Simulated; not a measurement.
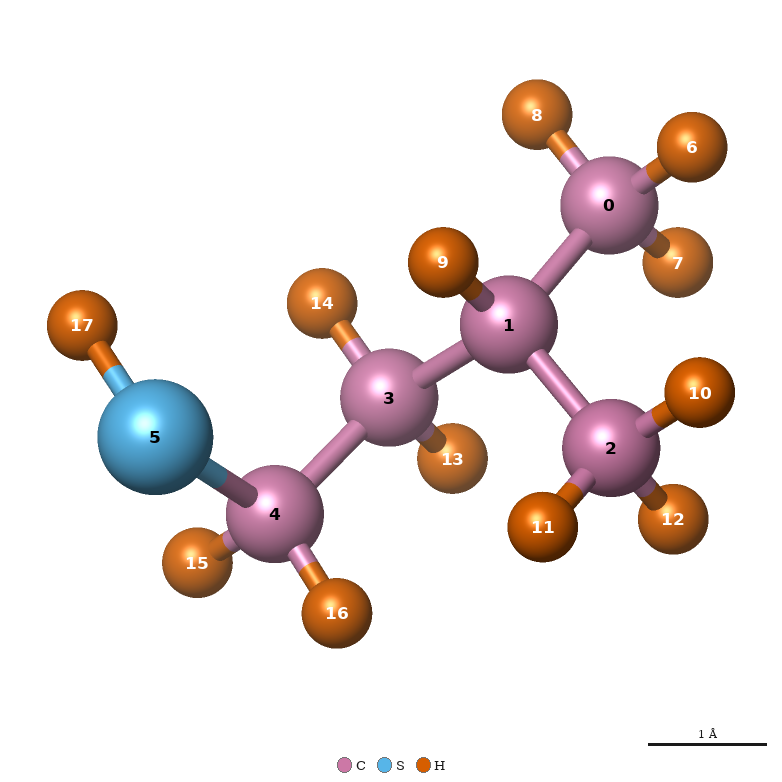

The structure as it stands in the input. Atoms are numbered from 0, in the order of the input.

Input:

```yaml
crystal:
  periodic: [false, false, false]
  atoms:
    - {symbol: C, position_ang: [0.563047, -0.683826, 1.839382]}
    - {symbol: C, position_ang: [-0.176745, -0.099075, 0.645465]}
    - {symbol: C, position_ang: [-1.360623, -0.974243, 0.261714]}
    - {symbol: C, position_ang: [0.789796, 0.102302, -0.517100]}
    - {symbol: C, position_ang: [0.209877, 0.741001, -1.767310]}
    - {symbol: S, position_ang: [-0.523276, 2.382835, -1.526715]}
    - {symbol: H, position_ang: [-0.099934, -0.790020, 2.701548]}
    - {symbol: H, position_ang: [0.962493, -1.676011, 1.604600]}
    - {symbol: H, position_ang: [1.402454, -0.050201, 2.138120]}
    - {symbol: H, position_ang: [-0.563012, 0.886833, 0.928218]}
    - {symbol: H, position_ang: [-2.011119, -1.145326, 1.122851]}
    - {symbol: H, position_ang: [-1.972382, -0.518982, -0.520201]}
    - {symbol: H, position_ang: [-1.023424, -1.952270, -0.098379]}
    - {symbol: H, position_ang: [1.207294, -0.872804, -0.804000]}
    - {symbol: H, position_ang: [1.637959, 0.706202, -0.174007]}
    - {symbol: H, position_ang: [0.967980, 0.806871, -2.549456]}
    - {symbol: H, position_ang: [-0.607600, 0.140861, -2.173442]}
    - {symbol: H, position_ang: [0.597223, 2.995854, -1.111278]}
basis:
  gaussian: {orbitals: def2-SVP}
hamiltonian: {xc: {name: PBE}}
md: {timestep: 1 fs, n_steps: 50, ensemble: nvt_nose_hoover, temperature: 1000, initial_velocities: maxwell_boltzmann, seed: 67}
```

It was started with:

```sh
dft run in.yaml --threads 2 --pin off --events-out ev --progress --plain --max-ram 32768MiB --backend cpu
```

Result (its end):

```
mean field -16195.75642625 eV, -595.1830707868 hartree, gradient 2.8e-5 eV, S^2 0.000000; 1 other end points of the search recorded, 0 dependent functions left out
the calculation of the forces begins
reference -16195.75646252 eV, -595.1830721197 hartree; 29, 29 occupied and 119, 119 virtual orbitals, 1691 factors
md step    50: t =    50.00 fs  T =   575.8 K  F+E_penalty+E_count = -16195.75642625 eV  E_kin = 1.190896 eV  conserved = -16194.68512837 eV  (31 SCF iters)
Total energy: -16195.75646252 eV, -595.1830721197 hartree
Atom 0 at     0.471534    -0.540609     1.885097 Å, force    -0.451772    -1.461601     1.855556 eV/Å
Atom 1 at    -0.128899    -0.118283     0.592645 Å, force    -0.933073     2.513062    -0.611670 eV/Å
Atom 2 at    -1.296423    -0.997181     0.150192 Å, force    -0.995144    -2.345391     0.619058 eV/Å
Atom 3 at     0.844010     0.048234    -0.584501 Å, force     1.594500    -0.234398     0.792062 eV/Å
Atom 4 at     0.153918     0.678005    -1.738033 Å, force    -1.580358     0.568177    -2.509138 eV/Å
Atom 5 at    -0.500189     2.387334    -1.436221 Å, force     1.326120     0.951982    -0.484597 eV/Å
Atom 6 at    -0.429773    -0.724341     2.615589 Å, force     1.488766     0.572474    -0.656176 eV/Å
Atom 7 at     0.919517    -1.587976     1.809422 Å, force     0.163456     0.889107     0.098811 eV/Å
Atom 8 at     1.191941     0.230509     2.301933 Å, force    -0.430375    -0.781201    -0.180240 eV/Å
Atom 9 at    -0.619396     0.899778     0.860379 Å, force     0.710198    -0.830124    -0.640483 eV/Å
Atom 10 at    -1.427133    -1.707156     1.070219 Å, force    -0.651647     0.849603    -1.366837 eV/Å
Atom 11 at    -2.259676    -0.450743    -0.105279 Å, force     0.706107    -0.398971     0.479852 eV/Å
Atom 12 at    -1.140960    -1.735801    -0.729329 Å, force     0.258552     0.973374     0.915869 eV/Å
Atom 13 at     1.141722    -1.028832    -0.757464 Å, force     0.166934     0.577845    -0.542329 eV/Å
Atom 14 at     1.820379     0.641754    -0.400192 Å, force    -1.075959    -0.682577     0.292976 eV/Å
Atom 15 at     0.636960     0.657887    -2.802773 Å, force    -0.446803    -0.125758     1.686037 eV/Å
Atom 16 at    -0.899222     0.290615    -1.862388 Å, force     0.874021    -0.692229    -0.232755 eV/Å
Atom 17 at     0.605400     3.092781    -1.945947 Å, force    -0.723523    -0.343375     0.484004 eV/Å
Dipole moment:     0.190438    -0.167604    -0.069310 e Å
```

Self-consistency was reached.

The run behind this (18 atoms in its input) needed 2.3 min on 2 threads of AMD EPYC 7R13. The host was shared with other jobs. The program was a development build.
